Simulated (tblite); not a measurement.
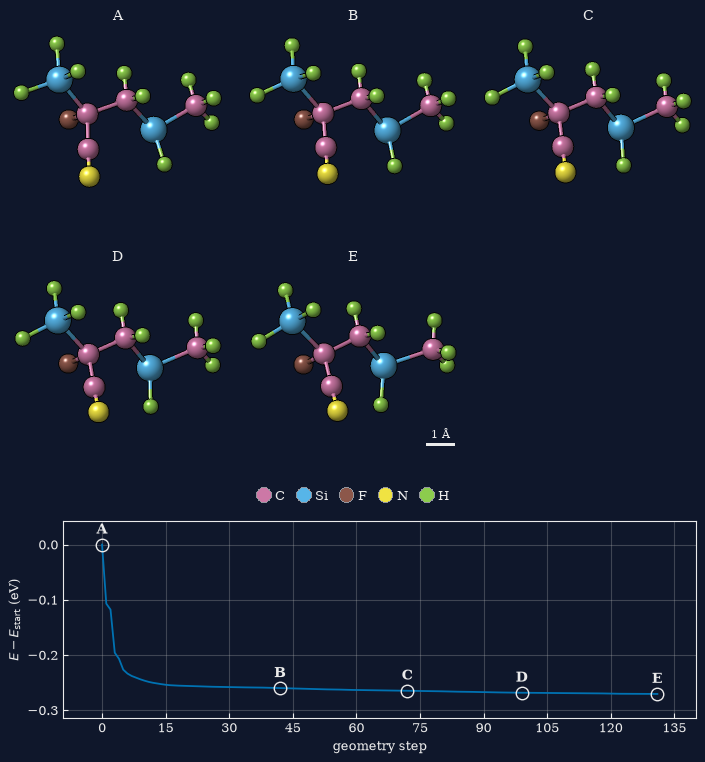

Frames of a relaxation of C4H9FNSi2 (multiplicity 2), marked on the history of the run. The picture is a ball-and-stick view, seen at a tilt.

These are results of GFN2-xTB geometry optimisation, gas phase in tblite 0.8.0, not measurements. 

> What happens along the run?

Over 131 geometry steps the energy falls by 0.270 eV. The largest move after the best rigid fit is that of an H atom, 0.89 Å. Largest moves by element: H 0.89 Å, N 0.56 Å, Si 0.34 Å, C 0.34 Å, F 0.15 Å. Near-neighbour distances that change, for instance: C–F 1.354 → 1.406 Å, C–Si 1.896 → 1.943 Å, C–C 1.482 → 1.436 Å, C–Si 1.876 → 1.921 Å. Among the angles between lasting bonds that change: H–Si–H 106.0° → 112.4°, C–Si–H 110.3° → 104.1°, Si–C–H 105.6° → 111.2°. Groups turn about C–Si by about 25°. From step 0 to 42: an H atom moves most (0.19 Å), energy −0.260 eV. From step 42 to 72: an H atom moves most (0.31 Å), energy −0.005 eV. From step 72 to 99: H atoms move most (0.19 Å), energy −0.004 eV. From step 99 to 131: an H atom moves most (0.25 Å), energy −0.002 eV.

| step | E − E(0), eV |
| --- | --- |
| 0 | 0.0000 |
| 1 | -0.1068 |
| 2 | -0.1177 |
| 3 | -0.1957 |
| 4 | -0.2068 |
| 5 | -0.2264 |
| 6 | -0.2335 |
| 7 | -0.2378 |
| 8 | -0.2408 |
| 9 | -0.2438 |
| 10 | -0.2463 |
| 16 | -0.2545 |
| 23 | -0.2569 |
| 29 | -0.2579 |
| 35 | -0.2586 |
| 42 | -0.2599 |
| 48 | -0.2613 |
| 55 | -0.2623 |
| 61 | -0.2633 |
| 67 | -0.2641 |
| 74 | -0.2647 |
| 80 | -0.2656 |
| 86 | -0.2665 |
| 93 | -0.2675 |
| 99 | -0.2682 |
| 106 | -0.2688 |
| 112 | -0.2690 |
| 118 | -0.2694 |
| 125 | -0.2702 |
| 131 | -0.2704 |

Run time: the GFN2-xTB geometry optimisation behind this (17 atoms in its input) took 0.93 s on one thread of Arm Neoverse V2, with a peak memory of 0.18 GiB. The host was shared with other jobs, which can slow a run.
